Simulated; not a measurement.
```yaml
atoms:
  - { symbol: B, position_ang: [-1.0966, -0.3629, -0.5889] }
  - { symbol: C, position_ang: [1.5454, 0.7399, 1.2441] }
  - { symbol: C, position_ang: [-2.0850, 0.0711, 0.2721] }
  - { symbol: H, position_ang: [0.9593, -0.1159, 1.5801] }
  - { symbol: C, position_ang: [-0.0595, -0.8697, -1.5838] }
  - { symbol: H, position_ang: [2.3307, 0.4032, 0.5678] }
  - { symbol: H, position_ang: [0.8972, 1.4491, 0.7292] }
  - { symbol: H, position_ang: [1.9962, 1.2280, 2.1078] }
  - { symbol: H, position_ang: [-1.8773, 0.5908, 1.2012] }
  - { symbol: H, position_ang: [-3.1379, -0.0888, 0.0593] }
  - { symbol: H, position_ang: [0.5353, -0.0687, -2.0283] }
  - { symbol: H, position_ang: [-0.6133, -1.3510, -2.4005] }
  - { symbol: H, position_ang: [0.6057, -1.6252, -1.1599] }
```

The product side of a reaction path; geometry: PBE0-D4/def2-TZVP.

Level of theory: RKS PBE0-D4/def2-TZVPP.

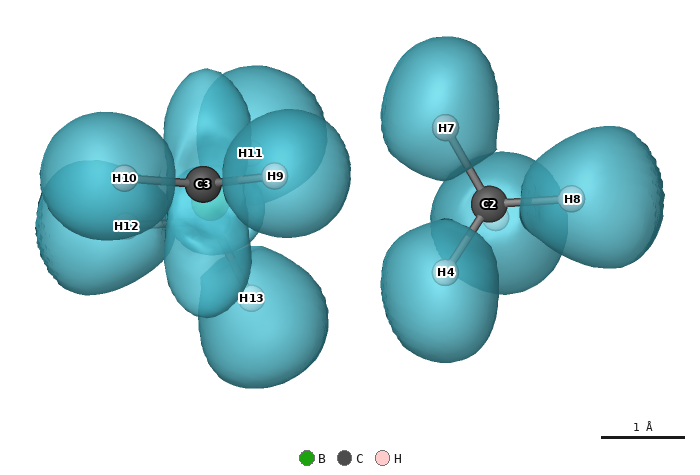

C₂H₅B···CH₄. Isosurface of the ELF at 0.85 (cyan), seen from one side. Only the valence region is drawn (cores and ρ < 0.01 e/Å³ removed).

Where are the electrons localised?

The surface consists of two regions between bonded B–C atoms (shared pairs) and nine regions around hydrogen nuclei.

Values along some short contacts:
C2···B1 (3.40 Å): the ELF dips to about 0 between them; a weak contact between the two molecules. C–B (1.38 Å): the ELF peaks at about 0.90 between the atoms: a covalent bond.

Time and hardware: a run of the PBE0-D4/def2-TZVPP calculation behind this (13 atoms in its input) took 2.2 s of wall time on 4 threads of Arm Neoverse V1. Launch command: `dft run in.yaml --threads 4 --pin off --events-out ev --progress --plain --max-ram 9574MiB`. The host was shared, and the program was a development build.
